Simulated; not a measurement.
# AgF (model cell, started as layered BN type): phonon inputs changed

Which inputs matter for the phonons of AgF (model cell, started as layered BN type), and which break the run?

Program: an electronic-structure code. Level of theory: DFT PBEsol, scalar-relativistic, plane waves, PAW. Results are calculated unless marked as measured.

The structure was built from a prototype and need not be the compound's stable phase.

## (1) Starting point

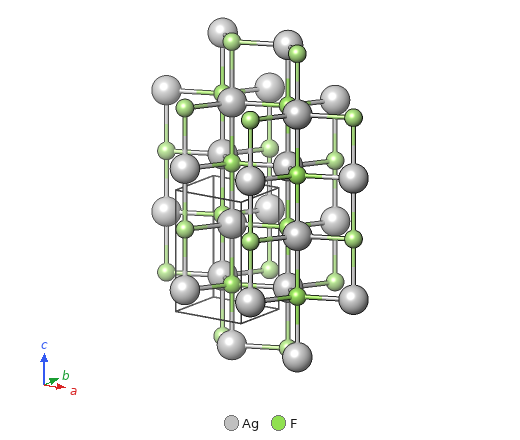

The starting structure, seen slightly off an axis (silver light grey, fluorine green). 2×1×2 cells are drawn. Some periodic images of atoms are drawn too.

## (2) Zone-centre response

The cell comes from relaxations at this level that are not shown. The zone centre comes first: it holds the modes that light can see, as far as symmetry allows. No field response is asked, since the mesh shows no gap.

input.yaml

```yaml
crystal:
  lattice:
    - [4.1018079834, -2.9963e-06, 0.0]
    - [-2.0509013968, 3.5522714132, 0.0]
    - [0.0, 0.0, 4.8216818981]
  atoms:
    - { symbol: Ag, position: [0.3333333333, 0.6666666667, 0.25] }
    - { symbol: Ag, position: [0.6666666667, 0.3333333333, 0.75] }
    - { symbol: F, position: [0.6666666667, 0.3333333333, 0.25] }
    - { symbol: F, position: [0.3333333333, 0.6666666667, 0.75] }
kpoints:
  mp_grid: { grid: [12, 12, 8] }
hamiltonian:
  xc: pbesol
scf:
  occupations: { method: methfessel_paxton, width: 0.15 }
output:
  eigenvalues: true
phonons:
  method: dfpt
```

The run is started by

```console
> dft run input.yaml --threads 4 --pin off --max-ram 7168MiB --backend cpu --events-out ev --progress --plain --runs-dir out
```

Numbers of over 12 decimals in the logs are rounded to 6 here.

Output:

```text
Engine: dft, aarch64-unknown-linux-gnu
Pseudopotentials: kind: paw
Pseudopotential: Ag, paw, valence charge 19, recommended cutoff 420 eV (normal), Ag.paw
Pseudopotential: F, paw, valence charge 7, recommended cutoff 420 eV (normal), F.paw
Functional definition: PBEsol
  exchange = pbesol_x
  correlation = pbesol_c
Crystal: 4 atoms, lattice volume = 70.255 Å³
Basis set: ecut = 420 eV, 1349 PW (Γ), exchange–correlation on 60×60×72 points (8 copies of the dense FFT grid, shifted against one another)
Bands: 32, of which v1, the nominal top of the filled ones, is band 26 counted from 1 (25 counted from 0)
Symmetry: 24 space group operations
k-points: 320 of 1152 (irreducible under 2 space group operations, time reversal used)
Non-local potential: Ag, projectors of the file, l = 0: 3, l = 1: 2, l = 2: 2, l = 3: 1
Non-local potential: F, projectors of the file, l = 0: 2, l = 1: 2, l = 2: 1
PAW form: soft (Blöchl's): semilocal exchange-correlation on the pseudo side does not see the compensation charge
PAW frozen core: Ag, regenerated for the run's functional, and the local potential with it (the file was generated under x = pbe(κ = 0.804, μ = 0.219515), c = pbe(β = 0.066725))
PAW frozen core: F, regenerated for the run's functional, and the local potential with it (the file was generated under x = pbe(κ = 0.804, μ = 0.219515), c = pbe(β = 0.066725))
PAW one-centre angular grid: Ag, 590 points (default); XC on 64 Gauss nodes
PAW one-centre angular grid: F, 110 points (default); XC on 64 Gauss nodes
Initial density: superposition of atomic densities (neutral atoms: chi_scale 0, normalization atom), corrected by the library's trained network
Initial wavefunctions: pseudopotential atomic-orbital guess
Functional: x = pbesol(κ = 0.804, μ = 0.123457), c = pbesol(β = 0.046)
SCF iter   1: F=—  HF=-16642.869936 eV  |F-HF|=—  |Δ(HF+E_count)|=         —  Δρ=1.43e-2  dr2=9.73e-2  ethr=1.77e-3  ⟨swp⟩=5.1  Hψ=35237  notcnv=0  defer=20
preconditioner: auto → LDOS  [metal: Δε(μ)=0.018 eV  Ē_g=11.745 eV  σ=0.150 eV  W_gap=0.10  n_scr=20 (ndim 8)  ℏωp=26.6 eV  f_vac=0.199  D(μ)=1.09/eV (n_scr^D=2)  β→1.0]
SCF iter   2: F=—  HF=-16642.882982 eV  |F-HF|=—  |Δ(HF+E_count)|=   1.30e-2  S|Δr|=    0.00e0  Δρ=1.63e-2  dr2=1.22e-1  ethr=1.87e-4  ⟨swp⟩=2.0  Hψ=19941  notcnv=0  defer=532
SCF iter   3: F=—  HF=-16642.848382 eV  |F-HF|=—  |Δ(HF+E_count)|=   3.46e-2  S|Δr|=    0.00e0  Δρ=3.76e-3  dr2=5.92e-3  ethr=1.87e-4  ⟨swp⟩=2.0  Hψ=15389  notcnv=0  defer=532
SCF iter   4: F=—  HF=-16642.846736 eV  |F-HF|=—  |Δ(HF+E_count)|=   1.65e-3  S|Δr|=    0.00e0  Δρ=4.03e-4  dr2=1.06e-4  ethr=1.14e-5  ⟨swp⟩=2.0  Hψ=15160  notcnv=0  defer=532
SCF iter   5: F=—  HF=-16642.846717 eV  |F-HF|=—  |Δ(HF+E_count)|=   1.87e-5  S|Δr|=    0.00e0  Δρ=3.22e-5  dr2=2.98e-7  ethr=2.03e-7  ⟨swp⟩=2.4  Hψ=15189  notcnv=0  defer=532
SCF iter   6: F=—  HF=-16642.846719 eV  |F-HF|=—  |Δ(HF+E_count)|=   1.68e-6  S|Δr|=    0.00e0  Δρ=3.68e-6  dr2=4.38e-9  ethr=5.74e-10  ⟨swp⟩=2.0  Hψ=16527  notcnv=0  defer=529
SCF iter   7: F=—  HF=-16642.846719 eV  |F-HF|=—  |Δ(HF+E_count)|=   1.28e-9  S|Δr|=    0.00e0  Δρ=3.53e-7  dr2=5.03e-11  ethr=8.42e-12  ⟨swp⟩=2.0  Hψ=15551  notcnv=0  defer=529
SCF iter   8: F=-16642.846719 eV  HF=-16642.846719 eV  |F-HF|=0.00e0  |Δ(HF+E_count)|=  8.00e-11  S|Δr|=    0.00e0  Δρ=4.11e-8  dr2=9.15e-13  ethr=1.00e-12  ⟨swp⟩=9.1  Hψ=47800  notcnv=0
SCF 1 converged in 8 iterations: F = -16642.846719 eV  dr2 = 9.15e-13
  greatest PAW one-centre occupation: 1.000 electrons in one spin orbital (limit 2), on the Ag atom at site 1 (counted from 0), in its partial waves of l = 0
DFPT response loops at Γ: preconditioner auto → none (partly filled bands, converged f_vac=0.199); β = 0.50; Broyden in place of MSR1
SCF converged after 8 iterations
Stability not checked: this state was not tested for a lower state beside it, because cold or Methfessel-Paxton smearing, or corrected tetrahedra, fill the levels in a way that the test cannot read (fill_not_monotonic; see scf.lower_state_search)
Free energy (F): -16642.846719 eV
Harris-Foulkes:  -16642.846719 eV  (|F-HF|=0.00e0)
Internal energy: -16642.850767 eV  (E = F + TS)
E sigma→0 (E₀):  -16642.847731 eV
Entropy (-TS):   0.004048 eV (1.012 meV/atom)
Fermi energy:    7.041160 eV
--- Per-component energies (eV) ---
  E_band       = -788.584884
  E_kinetic    = 1466.965135
  E_local      = -7214.242485  (includes V_loc(G=0)·N_el)
  E_nonlocal   = 322.867274
  E_hartree    = 3132.492408
  E_xc         = -518.418383
  E_vxc        = -663.182351  (∫ρ·V_xc dr)
  E_paw        = -8064.174443  (= ΣΔE_a)
  E_vpaw       = -965.981911  (= ΣTr[D̂ρ^β])
  E_aug_tail   = 0.004607  (compensation charges beyond the density's cutoff)
  E_ewald      = -5769.075246
  E_core_change = 0.730363  (= ΣΔE_core)
  E_smearing   = 0.004048  (= −TS)
  E_closure    = 0.000000  (closes the sum)
  Σ components = -16642.846719   (vs F -16642.846719, Δ=0.00e0)
--- Band table (eV; the first three rows and the last of 320) ---
  k-point 0: bands = [... 22 lower, 6.5654, 6.5654, 6.5740, 6.5740, 6.6976, 12.6749, 14.3406, 17.9456, ... 2 higher]
  k-point 1: bands = [... 22 lower, 6.5674, 6.5674, 6.5748, 6.5748, 6.9443, 12.1935, 14.9467, 17.8978, ... 2 higher]
  k-point 2: bands = [... 22 lower, 6.5724, 6.5724, 6.5772, 6.5772, 7.6556, 11.3691, 16.1427, 17.7804, ... 2 higher]
  k-point 319: bands = [... 22 lower, 5.8815, 5.8815, 6.9773, 6.9773, 11.7571, 11.7571, 14.0812, 14.0812, ... 2 higher]
--- Phonons (Γ-DFPT): 4 representative perturbations + reference, on 320 of 1152 k-points (Σ response iterations 13) ---
  k mesh reduced under 2 symmetry operations, with k and −k counted as one. Each operation leaves every solved perturbation unchanged. A smaller set is not used because it would not reduce the number of displacements times k-points to solve
  ASR residual: 1.681e-5 → 0.000e0 eV/Å²; symmetrization residual: 2.437e-4 eV/Å²
  ASR residual per site (eV/Å²): 8.33e-6 8.33e-6 1.68e-5 1.68e-5
  Γ frequencies (cm⁻¹): -11.77 0.00 0.00 0.00 7.14 7.14 167.66 167.66 198.37 198.37 209.65 251.53
  non-analytic LO–TO correction: not included (Born effective charges unavailable; polar crystals: no LO–TO splitting at Γ)
```

The job ended after 88 s (4 threads of Arm Neoverse V2, shared host; peak memory 1.9 GiB; 5.5 min of CPU time).

In the SCF lines HF is the Harris–Foulkes energy and dr2 the Hartree energy of the density residual, in eV; the loop may stop once dr2 is under the threshold and the program's other checks hold. Hψ counts applications of the Hamiltonian.

This step gave:

* volume per atom: 17.56 Å³
* gap on the k-mesh: 0 eV
* sum-rule residual before enforcement: 1.68e-5 eV/Å²
* point group: 6/mmm
* highest optical mode at the zone centre (no LO-TO term): 251.5 cm⁻¹
* lowest optical zone-centre mode: -11.77 cm⁻¹

Patterns of degenerate modes are one choice out of their space. The modes at Γ (shares of kinetic energy by element, %) (negative means imaginary):

| mode | frequency (cm⁻¹) | symmetry | Ag % | F % |
| --- | --- | --- | --- | --- |
| 1 | -11.8 | B1g | 84 | 16 |
| 2 | 0.0 | acoustic | 85 | 15 |
| 3 | 0.0 | acoustic | 85 | 15 |
| 4 | 0.0 | acoustic | 85 | 15 |
| 5 | 7.1 | E2g | 84 | 16 |
| 6 | 7.1 | E2g | 84 | 16 |
| 7 | 167.7 | E1u | 15 | 85 |
| 8 | 167.7 | E1u | 15 | 85 |
| 9 | 198.4 | E2g | 16 | 84 |
| 10 | 198.4 | E2g | 16 | 84 |
| 11 | 209.7 | A2u | 15 | 85 |
| 12 | 251.5 | B1g | 16 | 84 |

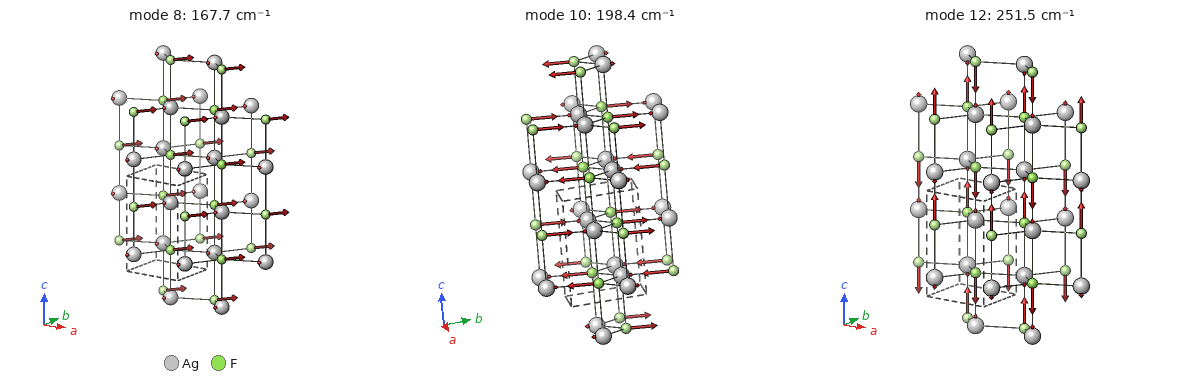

Displacement patterns of modes 8, 10 and 12 at Γ; arrows are exaggerated. 2×1×2 cells are drawn. Some periodic images of atoms are drawn too.

Before it was imposed, the acoustic sum rule was missed by 1.7e-5 eV/Å². Small misses are needed for a sound result but don't prove that mesh and cutoff are converged. The lowest optical mode is imaginary, 11.8i cm⁻¹, so the energy falls along it.

## (3) The dispersion

Stability and thermal properties need the whole zone. Linear response on a 2×2×2 q mesh gives force constants as far as a supercell of that size would.

input.yaml: that of step 2 with these lines changed.

```diff
@@ -20 +20,9 @@
   method: dfpt
+  qmesh: [2, 2, 2]
+  temperatures: { t_max: 1000, t_step: 50 }
+  qpath:
+    path:
+      - [[0.0, 0.0, 0.0], [0.5, 0.0, 0.0], [0.33333333, 0.33333333, 0.0], [0.0, 0.0, 0.0], [0.0, 0.0, 0.5], [0.5, 0.0, 0.5], [0.33333333, 0.33333333, 0.5], [0.0, 0.0, 0.5]]
+      - [[0.5, 0.0, 0.5], [0.5, 0.0, 0.0]]
+      - [[0.33333333, 0.33333333, 0.5], [0.33333333, 0.33333333, 0.0]]
+    npoints: 10
```

Output:

```text
Warning: phonons: the dynamical matrix that this run interpolates holds no multipole term above the dipole-dipole one, and a site of this crystal is no centre of inversion, so its interpolated transverse optical and acoustic branches and sound speeds can stay off near Gamma, and the density of states and the thermodynamics with them. What a run solves at a wave vector of phonons.qpoints, Gamma apart, where the deck admits one, is free of this, and under fd what a larger phonons.supercell samples
[...]
Crystal: 4 atoms, lattice volume = 70.255 Å³
Basis set: ecut = 420 eV, 1349 PW (Γ), exchange–correlation on 60×60×72 points (8 copies of the dense FFT grid, shifted against one another)
Bands: 32, of which v1, the nominal top of the filled ones, is band 26 counted from 1 (25 counted from 0)
Symmetry: 24 space group operations
k-points: 95 of 1152
[...]
SCF iter   1: F=—  HF=-16642.869948 eV  |F-HF|=—  |Δ(HF+E_count)|=         —  Δρ=1.43e-2  dr2=9.73e-2  ethr=1.77e-3  ⟨swp⟩=5.1  Hψ=10449  notcnv=0  defer=7
[...]
SCF iter   8: F=-16642.846719 eV  HF=-16642.846719 eV  |F-HF|=3.64e-12  |Δ(HF+E_count)|=  8.00e-11  S|Δr|=    0.00e0  Δρ=4.11e-8  dr2=9.11e-13  ethr=1.00e-12  ⟨swp⟩=9.1  Hψ=14171  notcnv=0
SCF 1 converged in 8 iterations: F = -16642.846719 eV  dr2 = 9.11e-13
[...]
iter 1 solved again at ethr=1.55e-8 eV; its pass at ethr=3.10e-3 eV (dr2=8.04e-6 eV) is discarded
SCF iter   1: F=—  HF=-16642.846718 eV  |F-HF|=—  |Δ(HF+E_count)|=         —  Δρ=1.92e-7  dr2=1.36e-11  ethr=1.55e-8  ⟨swp⟩=3.0  Hψ=18703  notcnv=0
eigensolver tolerance schedule: the retry pair's looser diagonalisation over-reported the residual by 593053.58 of it (diagonalisation noise at an unbounded share of the residual, at the tolerance the schedule requests for it); recorded, not acted on — ethr = c·dr2/N_el stays at c = 1.0e-1
[...]
SCF iter   2: F=—  HF=-16642.846719 eV  |F-HF|=—  |Δ(HF+E_count)|=   9.48e-7  S|Δr|=    0.00e0  Δρ=2.16e-7  dr2=1.74e-11  ethr=1.00e-12  ⟨swp⟩=3.0  Hψ=6475  notcnv=0
SCF iter   3: F=-16642.846719 eV  HF=-16642.846719 eV  |F-HF|=0.00e0  |Δ(HF+E_count)|=  1.09e-11  S|Δr|=    0.00e0  Δρ=9.04e-8  dr2=2.25e-12  ethr=1.00e-12  ⟨swp⟩=2.0  Hψ=7854  notcnv=0
SCF 2 converged in 3 iterations: F = -16642.846719 eV  dr2 = 2.25e-12
phonons: the bands overlap, so this run is a metal and interpolates without the dipole-dipole term. If the crystal is really an insulator or semiconductor, its LO-TO splitting is missing
NSCF: frozen V_eff on 95 k-points
[...]
DFPT response loops at q = (0, 0, 0) (fractional): preconditioner auto → none (partly filled bands, converged f_vac=0.199); β = 0.50; Broyden in place of MSR1
[...]
SCF converged after 8 iterations
[...]
Free energy (F): -16642.846719 eV
[...]
Internal energy: -16642.850767 eV  (E = F + TS)
E sigma→0 (E₀):  -16642.847731 eV
Entropy (-TS):   0.004048 eV (1.012 meV/atom)
Fermi energy:    7.041160 eV
[...]
--- Band table (eV; the first three rows and the last of 95) ---
  k-point 0: bands = [... 22 lower, 6.5654, 6.5654, 6.5740, 6.5740, 6.6976, 12.6749, 14.3406, 17.9456, ... 2 higher]
  k-point 1: bands = [... 22 lower, 6.5674, 6.5674, 6.5748, 6.5748, 6.9443, 12.1935, 14.9467, 17.8978, ... 2 higher]
  k-point 2: bands = [... 22 lower, 6.5724, 6.5724, 6.5772, 6.5772, 7.6556, 11.3691, 16.1427, 17.7804, ... 2 higher]
  k-point 94: bands = [... 22 lower, 5.8329, 5.8329, 7.0235, 7.0235, 13.0324, 13.0324, 13.7097, 13.7097, ... 2 higher]
--- Phonons (Γ-DFPT): 4 representative perturbations + reference (Σ response iterations 14) ---
  ASR residual: 2.743e-5 → 0.000e0 eV/Å²; symmetrization residual: 8.624e-6 eV/Å²
  ASR residual per site (eV/Å²): 1.34e-6 1.34e-6 2.74e-5 2.74e-5
[...]
--- Phonons (arbitrary-q DFPT): 4 irreducible q on the 2×2×2 mesh ---
  q = [0.0000, 0.0000, 0.0000] (star 1, of the zone-centre solve; hermiticity 5.15e-6, symmetrization 8.32e-7): -11.77 -0.00 -0.00 0.00 7.14 7.14 167.65 167.65 198.37 198.37 209.65 251.53
  q = [0.0000, 0.0000, -0.5000] (star 1, 4 solved perturbations in 930 linear systems a pass and spin channel, the states on 370 of 1152 k-point pairs; hermiticity 3.70e-6, symmetrization 3.69e-7): -17.87 -17.87 -17.87 -17.87 107.11 107.11 180.73 180.73 180.73 180.73 228.35 228.35
[...]
sum rule: each row above includes the acoustic sum rule's correction from the zone centre's row sums; it moved no ω² by more than (0.63 cm⁻¹)²
  mesh force constants: q→R imaginary residual 1.48e-17; ASR residual 2.743e-5 → 0.000e0 eV/Å²; symmetrization residual 4.885e-15 eV/Å²
  interpolated dispersion: 93 rows × 12 modes
  density of states and harmonic sums: on the 18×18×14 q-mesh, interpolated from the force constants of a 2×2×2 supercell (no non-analytic term)
  largest difference from the sums on the solved wave vectors: F 2.85e-1 eV, S 3.69e-4 and C_V 8.42e-5 eV/K
  zero-point energy: 0.090510 eV/cell   skipped modes (ω ≤ 0): 690, of them read as no rigid motion or as one in doubt: 687 (2.272e0 modes/cell left out, lowest -34.59 cm⁻¹)   left out of the sums: 1.89e-1 of the cell's modes: C_V's classical limit lies that fraction below 3 k_B per atom; for a crystal, a wire or a layer, F and S can be off by more, and a phonons.interpolated_qmesh denser along its periods is the remedy for the sampling
```

It took 6.1 min on 4 threads; peak memory 1.9 GiB; 24 min of CPU time.

This step gave:

```
sum-rule residual before enforcement                    : 2.74e-5 eV/Å²
lowest frequency on the path                            : -28.26 cm⁻¹
highest frequency on the path or at a solved wavevector : 265.6 cm⁻¹
lowest mode on the q mesh (acoustic modes at Γ apart)   : -26.27 cm⁻¹
```

Frequencies (cm⁻¹) solved at each irreducible wavevector; negative means imaginary. Frequencies by wavevector, by row:

| q in reciprocal lattice units | star | mode 1 | mode 2 | mode 3 | mode 4 | mode 10 | mode 11 | mode 12 |
| --- | --- | --- | --- | --- | --- | --- | --- | --- |
| 0 0 0 | 1 | -11.8 | 0 | 0 | 0 | 198.4 | 209.7 | 251.5 |
| 0 0 -0.5 | 1 | -17.9 | -17.9 | -17.9 | -17.9 | 180.7 | 228.3 | 228.3 |
| 0 -0.5 0 | 3 | -26.3 | -24.1 | -19.1 | -9.2 | 225.1 | 225.7 | 234.6 |
| 0 -0.5 -0.5 | 3 | -23.7 | -23.7 | 53.5 | 53.5 | 209.9 | 265.4 | 265.4 |

Symmetry leaves 4 wavevectors to solve. The lowest mode among them, the acoustic zeros apart, lies at q = (0, -0.5, 0) and is imaginary, 26.3i cm⁻¹, so the energy falls along it.

## (4) Test: looser force threshold

The change under test: looser force threshold. Small displacements give small forces, which a loose threshold can swamp. Against the base run the input also has finite displacements, to which this key belongs, in place of linear response, in the unit cell and a cap on SCF iterations.

input.yaml, the sections that differ from step 3:

```yaml
scf:
  occupations: { method: methfessel_paxton, width: 0.15 }
  max_iter: 90
phonons:
  method: fd
  supercell: [1, 1, 1]
  dr2_threshold: 0.0001
  amplitude: 0.002
# crystal, kpoints, hamiltonian, output: as in step 3
```

Output:

```text
Warning: phonons.dr2_threshold = 1e-4 eV is looser than this run's default, which is 1e-7 eV or tighter. The error in the forces grows as the threshold's square root, so leave the key out unless less accurate forces are enough
[...]
Crystal: 4 atoms, lattice volume = 70.255 Å³
Basis set: ecut = 420 eV, 1349 PW (Γ), exchange–correlation on 60×60×72 points (8 copies of the dense FFT grid, shifted against one another)
Bands: 32, of which v1, the nominal top of the filled ones, is band 26 counted from 1 (25 counted from 0)
Symmetry: 24 space group operations
k-points: 95 of 1152
[...]
SCF iter   1: F=—  HF=-16642.869884 eV  |F-HF|=—  |Δ(HF+E_count)|=         —  Δρ=1.43e-2  dr2=9.73e-2  ethr=1.77e-3  ⟨swp⟩=5.1  Hψ=10449  notcnv=0  defer=7
[...]
SCF iter   5: F=-16642.846718 eV  HF=-16642.846719 eV  |F-HF|=1.03e-6  |Δ(HF+E_count)|=   2.01e-5  S|Δr|=    0.00e0  Δρ=4.90e-5  dr2=1.47e-6  ethr=1.92e-7  ⟨swp⟩=8.1  Hψ=15703  notcnv=0
SCF 1 converged in 5 iterations: F = -16642.846718 eV  dr2 = 1.47e-6
[...]
Symmetry: 6 space group operations
k-points: 131 of 1152 (time reversal used)
[...]
SCF iter   1: F=—  HF=-16642.846651 eV  |F-HF|=—  |Δ(HF+E_count)|=         —  Δρ=1.95e-4  dr2=3.13e-5  ethr=2.07e-8  ⟨swp⟩=3.0  Hψ=18649  notcnv=0  defer=15
eigensolver tolerance schedule calibrated: the retry pair's looser diagonalisation under-reported the residual by θ = 0.66 (0.13/decade); ethr = c·dr2/N_el runs at the constant in force after the calibration composes with the one it found (an armed cap, an earlier calibration), c = 6.2e-2
[...]
SCF iter   2: F=—  HF=-16642.846728 eV  |F-HF|=—  |Δ(HF+E_count)|=   7.76e-5  S|Δr|=    0.00e0  Δρ=1.90e-4  dr2=4.62e-5  ethr=2.07e-8  ⟨swp⟩=3.4  Hψ=20231  notcnv=0
SCF iter   3: F=-16642.846712 eV  HF=-16642.846712 eV  |F-HF|=2.75e-7  |Δ(HF+E_count)|=   1.59e-5  S|Δr|=    0.00e0  Δρ=2.02e-5  dr2=3.57e-7  ethr=2.07e-8  ⟨swp⟩=5.0  Hψ=17048  notcnv=0
SCF 2 converged in 3 iterations: F = -16642.846712 eV  dr2 = 3.57e-7
Symmetry: 2 space group operations
k-points: 370 of 1152 (time reversal used)
[...]
SCF iter   3: F=-16642.846715 eV  HF=-16642.846715 eV  |F-HF|=3.61e-8  |Δ(HF+E_count)|=   7.64e-6  S|Δr|=    0.00e0  Δρ=1.72e-5  dr2=9.12e-8  ethr=2.40e-8  ⟨swp⟩=5.0  Hψ=48063  notcnv=0
SCF 3 converged in 3 iterations: F = -16642.846715 eV  dr2 = 9.12e-8
[...]
SCF iter   3: F=-16642.846712 eV  HF=-16642.846713 eV  |F-HF|=5.59e-7  |Δ(HF+E_count)|=   8.64e-6  S|Δr|=    0.00e0  Δρ=3.10e-5  dr2=7.24e-7  ethr=4.55e-8  ⟨swp⟩=5.0  Hψ=16728  notcnv=0
SCF 4 converged in 3 iterations: F = -16642.846712 eV  dr2 = 7.24e-7
[...]
SCF iter   3: F=-16642.846715 eV  HF=-16642.846715 eV  |F-HF|=1.66e-7  |Δ(HF+E_count)|=   4.03e-6  S|Δr|=    0.00e0  Δρ=2.17e-5  dr2=2.27e-7  ethr=1.69e-8  ⟨swp⟩=5.0  Hψ=47340  notcnv=0
SCF 5 converged in 3 iterations: F = -16642.846715 eV  dr2 = 2.27e-7
WARN: the harmonic batch's force constants are those of the typed 0.002 Å and are not confirmed by those of another step (scf.occupations.method, Limitations): at a shorter step the SCFs' stop would leave too much of the work: a tighter phonons.dr2_threshold lets one be taken
SCF converged after 5 iterations
[...]
Free energy (F): -16642.846718 eV
[...]
Internal energy: -16642.850769 eV  (E = F + TS)
E sigma→0 (E₀):  -16642.847731 eV
Entropy (-TS):   0.004051 eV (1.013 meV/atom)
Fermi energy:    7.040517 eV
[...]
--- Band table (eV; the first three rows and the last of 95) ---
  k-point 0: bands = [... 22 lower, 6.5648, 6.5648, 6.5733, 6.5733, 6.6974, 12.6746, 14.3406, 17.9454, ... 2 higher]
  k-point 1: bands = [... 22 lower, 6.5667, 6.5667, 6.5742, 6.5742, 6.9442, 12.1933, 14.9465, 17.8976, ... 2 higher]
  k-point 2: bands = [... 22 lower, 6.5717, 6.5717, 6.5765, 6.5765, 7.6554, 11.3689, 16.1425, 17.7802, ... 2 higher]
  k-point 94: bands = [... 22 lower, 5.8321, 5.8321, 7.0228, 7.0228, 13.0323, 13.0323, 13.7096, 13.7096, ... 2 higher]
--- Phonons: 4 displaced members + reference (amplitude 0.002 Å, Σ member SCF iterations 12) ---
  symmetry images taken by strict's conditions (phonons.symmetry_images: auto; settled by no image being taken that strict refuses)
  ASR residual: 8.380e-1 → 0.000e0 eV/Å²; symmetrization residual: 4.107e-1 eV/Å²
  largest component of a force at the reference: 6.5e-17 eV/Å
  ASR residual per site (eV/Å²): 8.38e-1 8.38e-1 1.63e-1 1.63e-1
[...]
```

It took 30 s on 4 threads; peak memory 0.98 GiB; 1.9 min of CPU time.

The run finished. A setting was moved off its sound value on purpose, so it serves as a test and not as the result.

The fault put into the input: a force threshold too loose for the displacement.

[end of part 1 of 2]

[Logs are printed without paths, hosts, clocks, repeated set-up lines and the standing remarks that a program may print on its own settings, such as how far it seeks lower states.]

[Hosts, paths, dates, database ids (printed as entryN), source tags and the programs' standing remarks are cut or masked in the printed files.]
